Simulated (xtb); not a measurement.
# Property calculation of AlSiNH4 (charge +1)

AlSiNH4, charge +1, multiplicity 2, computed with GFN1-xTB, GBSA solvent dmso (xtb 6.7.1).

The geometry was optimised with GFN2-xTB.

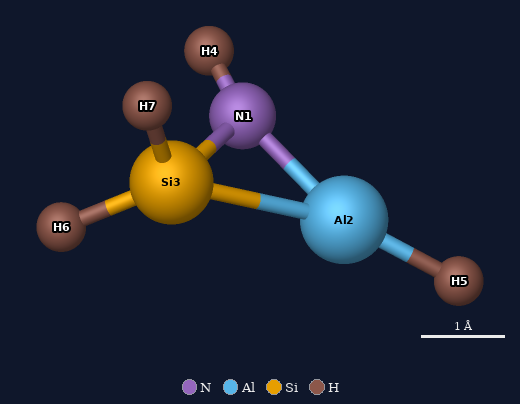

*The input geometry (ball-and-stick view, seen at a tilt; atoms are numbered from 1 in the order of the input). Sticks mark near contacts.*

**Results in brief**

```csv
quantity,value
outcome,converged
electrons treated,15
total energy,−8.070629 hartree
dispersion energy,−0.001803 hartree
solvation energy,−0.076789 hartree
basis functions,32
hardware,"1 thread of Arm Neoverse V1, 24 GiB of memory available, shared host"
peak memory,0.072 GiB
```

**Notes**

Settings chosen away from the usual ones: method = gfn1-xtb; task = lmo; x = {"etemp": 1000}; geo = {"prev": 1}; partner = cation; sm = GBSA; solvent = dmso.

**The input (start.xyz)**
```
7

N     -0.33711100    -0.02899800    -0.91135300
Al     0.45906100    -1.44199700    -0.13228500
Si     0.03635400     0.72080100     0.71905600
H     -0.80390600     0.49168600    -1.64738900
H      0.97913800    -2.94253000    -0.13274400
H     -1.16711000     1.20920900     1.43007000
H      0.89477400     1.92382800     0.62914400
```

Run as:
```bash
xtb start.xyz -c 1 --uhf 1 --lmo --gbsa dmso bar1M --etemp 1000 --gfn 1 --cma > start.out 2> xtb.err
```

**What the program printed**
```
* xtb version 6.7.1
   ID    Z sym.   atoms
    1    7 N      1
    2   13 Al     2
    3   14 Si     3
    4    1 H      4-7

           -------------------------------------------------
          |                Calculation Setup                |
           -------------------------------------------------

          program call               : xtb start.xyz -c 1 --uhf 1 --lmo --gbsa dmso bar1M --etemp 1000 --gfn 1 --cma
          coordinate file            : start.xyz
          omp threads                :                     1

           -------------------------------------------------
          |                 G F N 1 - x T B                 |
           -------------------------------------------------

      * Hamiltonian:
        H0-scaling (s, p, d)           1.850000    2.250000    2.000000
        zeta-weighting                 0.000000
      * Dispersion:
        s8                             2.400000
        a1                             0.630000
        a2                             5.000000
        s9                             0.000000
      * Repulsion:
        kExp                           1.500000
        rExp                           1.000000
      * Coulomb:
        alpha                          2.000000
        third order                    atomic
        anisotropic                    false
      * Halogen bond correction:
        rad-scale                      1.300000
        damping                        0.440000

      * Solvation model:               GBSA
        Solvent                        dmso
        Parameter file                 internal GFN1-xTB/GBSA
        Dielectric constant                4.7200E+01
        Reference state                gsolv [1 bar gas/1 M solution]
        Free energy shift                  7.2514E-03 Eh       4.5503E+00 kcal/mol
        Temperature                        2.9815E+02 K
        Density                            1.1000E+00 kg/L
        Solvent mass                       7.8130E+01 g/mol
        Interaction kernel             Still
        Born radius scaling (c1)           1.4775E+00
        Born radii integrator          GBOBC
        Born offset                        1.6583E-02 a0       3.1337E-02 AA
        H-bond correction              true
        Ion screening                  false
        Surface tension                    1.0000E-05 Eh       1.5569E+01 dyn/cm
        Grid points                               230 per atom

          ...................................................
          :                      SETUP                      :
          :.................................................:
          :  # basis functions                  32          :
          :  # atomic orbitals                  30          :
          :  # shells                           16          :
          :  # electrons                        15          :
          :  # halogen bonds                     0          :
          :  max. iterations                   250          :
          :  Hamiltonian                  GFN1-xTB          :
          :  restarted?                      false          :
          :  GBSA solvation                   true          :
          :  PC potential                    false          :
          :  electronic temp.         1000.0000000     K    :
          :  accuracy                    1.0000000          :
          :  -> integral cutoff          0.2500000E+02      :
          :  -> integral neglect         0.1000000E-07      :
          :  -> SCF convergence          0.1000000E-05 Eh   :
          :  -> wf. convergence          0.2000000E-04 e    :
          :  Broyden damping             0.4000000          :
          :  net charge                          1          :
          :  unpaired electrons                  1          :
          ...................................................

 iter      E             dE          RMSdq      gap      omega  full diag
   1     -8.1064801 -0.810648E+01  0.634E+00    3.11       0.0  T
   2     -8.1281940 -0.217139E-01  0.327E+00    2.99       1.0  T
   3     -8.1253587  0.283528E-02  0.123E+00    3.05       1.0  T
   4     -8.1301291 -0.477039E-02  0.333E-01    2.98       1.0  T
   5     -8.1304896 -0.360465E-03  0.122E-01    3.00       1.0  T
   6     -8.1306585 -0.168925E-03  0.489E-02    2.99       1.0  T
   7     -8.1306742 -0.156291E-04  0.130E-02    3.00       2.9  T
   8     -8.1306744 -0.282077E-06  0.102E-02    3.00       3.7  T
   9     -8.1306755 -0.106618E-05  0.118E-03    3.00      32.0  T
  10     -8.1306755 -0.144100E-07  0.274E-04    3.00     138.1  T
  11     -8.1306755 -0.673712E-09  0.103E-04    3.00     365.9  T
  12     -8.1306755 -0.107795E-09  0.196E-06    3.00   19243.8  T

   *** convergence criteria satisfied after 12 iterations ***

         #    Occupation            Energy/Eh            Energy/eV
      -------------------------------------------------------------
         1        2.0000           -0.7664708             -20.8567
         2        2.0000           -0.6532558             -17.7760
         3        2.0000           -0.5780625             -15.7299
         4        2.0000           -0.5332761             -14.5112
         5        2.0000           -0.4996803             -13.5970
         6        2.0000           -0.4795031             -13.0479
         7        1.9981           -0.4585406             -12.4775
         8        1.0019           -0.4187249             -11.3941 (HOMO)
         9                         -0.3086130              -8.3978 (LUMO)
        10                         -0.2563586              -6.9759
        11                         -0.2348576              -6.3908
        12                         -0.2007857              -5.4637
        13                         -0.1603980              -4.3647
       ...                                ...                  ...
        30                          1.9080634              51.9210
      -------------------------------------------------------------
                  HL-Gap            0.1101119 Eh            2.9963 eV
             Fermi-level           -0.4011498 Eh          -10.9158 eV

 localization/xTB-IFF output generation
 averaging CT terms over            1  occ. levels
 averaging CT terms over            1  virt. levels
 dipole moment (au) with gauge at origin
     X       Y       Z
   1.1242   1.0188  -0.0007  total (Debye):    3.856
cpu  time for init local
 initialization of trafo matrix to unity

 converged in     45 iterations, threshold :   0.93250358D-06
 lmo centers(Z=2) and atoms on file <lmocent.coord>
 LMO Fii/eV  ncent    charge center   contributions...
    1 sigma -17.22   1.96   0.37389  -2.82477  -0.00043    1  N :  0.60    4  H :  0.39
    2 sigma -15.33   1.76   1.55062  -1.47250  -0.00026    1  N :  0.71    2  Al:  0.24
    3 sigma -14.87   2.11  -2.64925   1.06267  -1.76261    7  H :  0.51    3  Si:  0.47
    4 sigma -14.87   2.11  -2.65388   1.05916   1.76045    6  H :  0.51    3  Si:  0.47
    5 pi    -14.80   1.71   0.41037  -1.24005   0.56169    1  N :  0.73    3  Si:  0.22
    6 pi    -14.80   1.71   0.40866  -1.23928  -0.55949    1  N :  0.73    3  Si:  0.22
    7 sigma -14.63   2.08   5.21960   1.31680   0.00328    5  H :  0.52    2  Al:  0.46
    8 pi    -12.88   2.15   1.04202   1.86015   0.00105    3  Si:  0.49    2  Al:  0.48
 starting deloc pi regularization ...
 thr    2.2000000000000002      # pi deloc LMO           2
 files:
 coordprot.0/xtbscreen.xyz/xtblmoinfo/lmocent.coord
 with protonation site input, xtbdock and
 LMO center info written

 SCC (total)                   0 d,  0 h,  0 min,  0.008 sec
 SCC setup                      ...        0 min,  0.000 sec (  2.096%)
 Dispersion                     ...        0 min,  0.000 sec (  0.261%)
 classical contributions        ...        0 min,  0.000 sec (  0.077%)
 integral evaluation            ...        0 min,  0.001 sec ( 15.273%)
 iterations                     ...        0 min,  0.002 sec ( 25.757%)
 molecular gradient             ...        0 min,  0.002 sec ( 23.854%)
 printout                       ...        0 min,  0.003 sec ( 32.511%)

         :::::::::::::::::::::::::::::::::::::::::::::::::::::
         ::                     SUMMARY                     ::
         :::::::::::::::::::::::::::::::::::::::::::::::::::::
         :: total energy              -8.070629209892 Eh    ::
         :: w/o Gsasa/hb/shift        -8.066041488377 Eh    ::
         :: gradient norm              0.058939044623 Eh/a0 ::
         :: HOMO-LUMO gap              2.996297615876 eV    ::
         ::.................................................::
         :: SCC energy                -8.130675520930 Eh    ::
         :: -> electrostatic           0.107736372297 Eh    ::
         :: -> Gsolv                  -0.076789365756 Eh    ::
         ::    -> Gelec               -0.072201644240 Eh    ::
         ::    -> Gsasa               -0.010187052456 Eh    ::
         ::    -> Ghb                 -0.001652102657 Eh    ::
         ::    -> Gshift               0.007251433598 Eh    ::
         :: repulsion energy           0.061849809040 Eh    ::
         :: dispersion energy         -0.001803498002 Eh    ::
         :: halogen bond corr.         0.000000000000 Eh    ::
         :: add. restraining           0.000000000000 Eh    ::
         :: total charge               1.000000000000 e     ::
         :::::::::::::::::::::::::::::::::::::::::::::::::::::

           -------------------------------------------------
          |                Property Printout                |
           -------------------------------------------------

    * Orbital Energies and Occupations

         #    Occupation            Energy/Eh            Energy/eV
      -------------------------------------------------------------
         1        2.0000           -0.7664708             -20.8567
         2        2.0000           -0.6532558             -17.7760
         3        2.0000           -0.5780625             -15.7299
         4        2.0000           -0.5332761             -14.5112
         5        2.0000           -0.4996803             -13.5970
         6        2.0000           -0.4795031             -13.0479
         7        1.9981           -0.4585406             -12.4775
         8        1.0019           -0.4187249             -11.3941 (HOMO)
         9                         -0.3086130              -8.3978 (LUMO)
        10                         -0.2563586              -6.9759
        11                         -0.2348576              -6.3908
        12                         -0.2007857              -5.4637
        13                         -0.1603980              -4.3647
        14                         -0.1452136              -3.9515
        15                         -0.1103884              -3.0038
        16                         -0.1005832              -2.7370
        17                         -0.0994961              -2.7074
        18                         -0.0868875              -2.3643
        19                         -0.0813208              -2.2129
       ...                                ...                  ...
        30                          1.9080634              51.9210
      -------------------------------------------------------------
                  HL-Gap            0.1101119 Eh            2.9963 eV
             Fermi-level           -0.4011498 Eh          -10.9158 eV

  Mulliken/CM5 charges         n(s)   n(p)   n(d)
     1     -0.49182 -0.75796   1.485  4.007  0.000
     2      0.60008  0.57870   1.293  0.842  0.265
     3      0.51693  0.37255   1.364  1.432  0.687
     4      0.28611  0.47741   0.714  0.000  0.000
     5      0.02423  0.09805   0.976  0.000  0.000
     6      0.03226  0.11564   0.968  0.000  0.000
     7      0.03222  0.11562   0.968  0.000  0.000

Wiberg/Mayer (AO) data.
largest (>0.10) Wiberg bond orders for each atom

 ---------------------------------------------------------------------------
     #   Z sym  total        # sym  WBO       # sym  WBO       # sym  WBO
 ---------------------------------------------------------------------------
     1   7      3.298 --     3      1.329     2      0.988     4      0.826
     2  13      2.610 --     1      0.988     5      0.812     3      0.669
     3  14      3.794 --     1      1.329     6      0.842     7      0.842
                             2      0.669
     4   1      0.912 --     1      0.826
     5   1      0.988 --     2      0.812
     6   1      0.991 --     3      0.842
     7   1      0.991 --     3      0.842
 ---------------------------------------------------------------------------

Topologies differ in total number of bonds
Writing topology from bond orders to xtbtopo.mol

 dipole moment from electron density (au)
     X       Y       Z
   1.1242   1.0188  -0.0007  total (Debye):    3.856

           -------------------------------------------------
          | TOTAL ENERGY               -8.070629209892 Eh   |
          | GRADIENT NORM               0.058939044623 Eh/α |
          | HOMO-LUMO GAP               2.996297615876 eV   |
           -------------------------------------------------

------------------------------------------------------------------------
------------------------------------------------------------------------
 total:
 *  cpu-time:     0 d,  0 h,  0 min,  0.013 sec
 * ratio c/w:     1.000 speedup
 SCF:
 *  cpu-time:     0 d,  0 h,  0 min,  0.008 sec
 * ratio c/w:     1.000 speedup
```

**File xtblmoinfo**
```
7
 7        0.7384978705       -1.8089391806        0.0006214528 -0.4918236547E+00
13        3.1162927797        0.6215066231       -0.0000576238  0.6000773297E+00
14       -1.3347789427        0.9659433543        0.0006548155  0.5169284464E+00
 1        0.0411229771       -3.5962749039       -0.0014551337  0.2861067477E+00
 1        5.9688571737        1.5539044831        0.0044466355  0.2423408520E-01
 1       -3.0687931830        1.0550643217        2.1948485878  0.3225881938E-01
 1       -3.0628416573        1.0595962490       -2.1979061577  0.3221822629E-01
   10    1.51714423   -0.30861295   -0.41872486   -8.13067552
 1       -2.6492521763        1.0626730919       -1.7626136541
 1       -2.6538779736        1.0591586828        1.7604537010
 3        0.4103687108       -1.2400505543        0.5616869330
 3        0.4086589813       -1.2392824888       -0.5594913960
 1        5.2196030617        1.3168034554        0.0032784850
 3        1.0420175791        1.8601497412        0.0010522121
 3        1.3656405210       -1.6114716530       -0.5595536232
 3        1.3665364981       -1.6143255234        0.5616222620
 3        1.3656405210       -1.6114716530       -0.5595536232
 3        1.3665364981       -1.6143255234        0.5616222620
  0.110461  0.283327  0.366749  0.036109  0.115741  0.043788  0.043825
  0.051024  0.254548  0.508439  0.006866  0.142372  0.018441  0.018310
```

**Standard error**
```
normal termination of xtb
```
